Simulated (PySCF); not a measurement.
## Electronic structure of C$_{4}$H$_{11}$BO$_{2}$Si in real space

The calculation's input:

```
{"job": {"kind": "nmr", "xc": "PBE0", "basis": "pcSseg-1"}, "charge": 0, "multiplicity": 1}
C     -2.416495     0.036991     0.679849
O     -1.098888     0.008991     0.203345
B     -0.858698    -0.764897    -1.228229
C      0.646073    -0.269252    -1.593162
C      1.442755    -0.204436    -0.271608
C      2.686989     0.590854    -0.402271
O      2.991312     1.493404     0.336172
Si     0.265021     0.529318     1.016223
H     -2.778019    -0.984629     0.815069
H     -3.054600     0.537859    -0.050304
H     -2.460905     0.567334     1.630137
H     -1.707885    -0.360826    -1.953766
H     -0.947621    -1.922925    -0.970483
H      1.149130    -0.928653    -2.301686
H      0.635771     0.727567    -2.040075
H      1.727827    -1.228327    -0.005954
H      3.330921     0.322816    -1.262977
H      0.286078    -0.123420     2.327989
H      0.151430     1.981482     1.109763
```

Launched as:

```sh
OMP_NUM_THREADS=1 python probes_run.py task.json out
```

Geometry: GFN2-xTB.

Method: PBE0/pcSseg-1, SCF density, gas phase, non-relativistic in PySCF 2.14.0.

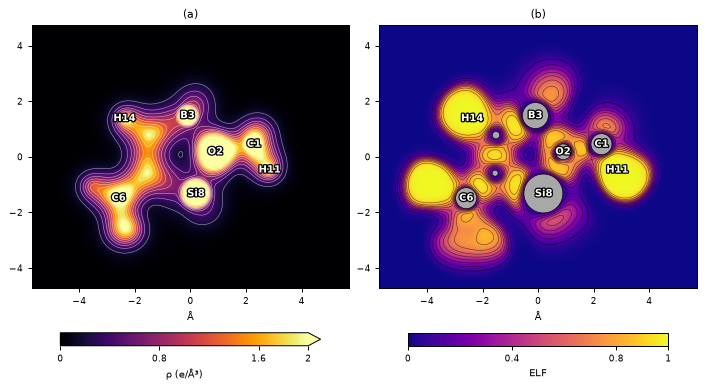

Figure 1. (a) total electron density; (b) ELF on the plane of atoms O2, C1 and H11. Grey discs cover the atomic cores in the ELF map.

> What does the map show?

- Atoms in the plane: C, O, B, Si and H.
- B–O (1.64 Å): ρ at the midpoint is about 0.98 e/Å³; the ELF peaks at about 0.90 between the atoms; a polar covalent bond.
- Si–O (1.67 Å): the density is about 1 e/Å³ at the midpoint; the ELF peaks at about 0.90 between the atoms, as expected for a shared but strongly polarised pair.
- C–H (1.09 Å): ρ at the midpoint is about 2 e/Å³; the ELF climbs to about 1 towards the hydrogen, as it does in any bond to H: an ordinary covalent bond to hydrogen.
- The ELF also peaks beside O7, away from the bonds: lone-pair regions.

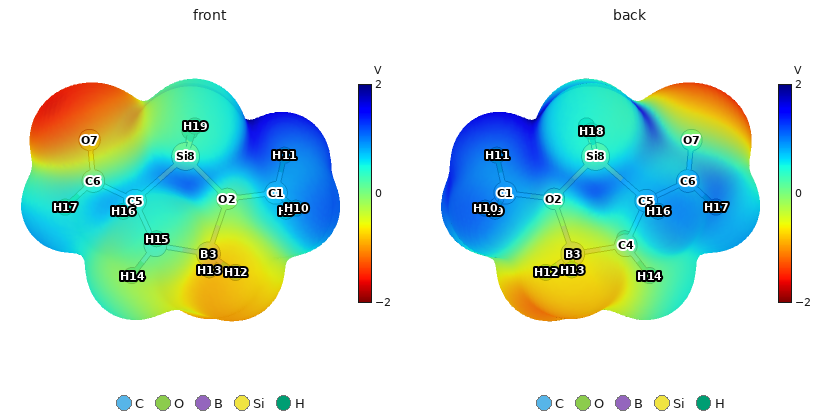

Figure 2. The electrostatic potential painted on the density surface at 0.002 e/bohr³, seen from the front and from behind; the colour scale runs from red (negative) to blue (positive).

> Which sites attract a positive test charge, and which a negative one?

A positive charge is drawn to the negative regions and a negative charge to the positive ones. The most negative region (about −1.6 V) lies over O7, the most positive (about +1.8 V) over Si8. O7 is a likely acceptor of a hydrogen bond.

> How polar is the molecule by this calculation?

Its dipole moment is 2.71 D.

Run time: the PBE0/pcSseg-1 NMR shielding run behind this (19 atoms in its input) took 48 s of wall time on one thread of Arm Neoverse V1, with a peak memory of 0.83 GiB. The host was shared with other jobs.
